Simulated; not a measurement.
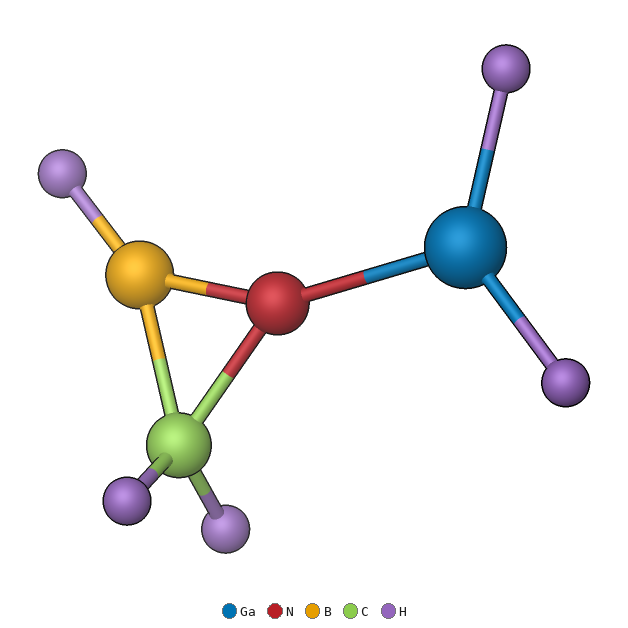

The picture shows the input geometry.

The calculation was set up as follows.

```yaml
crystal:
  periodic: [false, false, false]
  atoms:
    - {symbol: Ga, position_ang: [-0.667234, 1.465814, -0.874726]}
    - {symbol: N, position_ang: [0.148845, -0.002128, -0.131094]}
    - {symbol: B, position_ang: [1.119910, -0.956870, -0.036568]}
    - {symbol: C, position_ang: [-0.022747, -0.971713, 0.992473]}
    - {symbol: H, position_ang: [0.045305, 2.076390, -2.120773]}
    - {symbol: H, position_ang: [-1.983133, 1.957735, -0.195805]}
    - {symbol: H, position_ang: [2.121066, -1.342364, -0.538294]}
    - {symbol: H, position_ang: [-0.863879, -1.658227, 0.908362]}
    - {symbol: H, position_ang: [0.101877, -0.568647, 1.996425]}
basis:
  gaussian: {orbitals: "6-31G*"}
hamiltonian: {xc: {name: PBE}}
md: {timestep: 2 fs, n_steps: 30, ensemble: nve, temperature: 300, initial_velocities: maxwell_boltzmann, seed: 578}
```

Command:

```sh
dft run in.yaml --threads 2 --pin off --events-out ev --progress --plain --max-ram 4352MiB
```

Output (its end):

```
mean field -55641.84530423 eV, -2044.8000995330 hartree, gradient 3.1e-5 eV, S^2 0.000000; 1 other end points of the search recorded, 0 dependent functions left out
the calculation of the forces begins
reference -55641.84535034 eV, -2044.8001012278 hartree; 27, 27 occupied and 63, 63 virtual orbitals, 1100 factors
md step    30: t =    60.00 fs  T =   169.0 K  F+E_penalty+E_count = -55641.84530423 eV  E_kin = 0.152875 eV  conserved = -55641.69242920 eV  (31 SCF iters)
Total energy: -55641.84535034 eV, -2044.8001012278 hartree
Atom 0 at    -0.672066     1.476333    -0.884252 Å, force     0.037219     0.344588    -0.373290 eV/Å
Atom 1 at     0.152557     0.017421    -0.087905 Å, force     0.128947    -0.468666     0.345370 eV/Å
Atom 2 at     1.126509    -0.982593    -0.012808 Å, force     0.145620     0.946447    -0.601711 eV/Å
Atom 3 at    -0.012244    -1.030403     0.989954 Å, force    -0.402668    -0.673537    -0.462125 eV/Å
Atom 4 at    -0.129491     1.880602    -2.342195 Å, force    -0.042659    -0.172740     0.365123 eV/Å
Atom 5 at    -1.827099     2.280081    -0.159720 Å, force     0.055867    -0.188464     0.073077 eV/Å
Atom 6 at     2.177810    -1.169300    -0.517582 Å, force     0.288788    -0.376727    -0.116006 eV/Å
Atom 7 at    -0.836980    -1.731202     0.874289 Å, force    -0.422399    -0.214588    -0.273812 eV/Å
Atom 8 at     0.123710    -0.819325     2.029073 Å, force     0.211285     0.803687     1.043373 eV/Å
Dipole moment:    -0.106894     0.014172     0.042639 e Å
```

Self-consistency was reached.

Time and hardware: the run behind this (9 atoms in its input) took 52 s on 2 threads of Arm Neoverse V1. The host was shared with other jobs. The program was a development build.
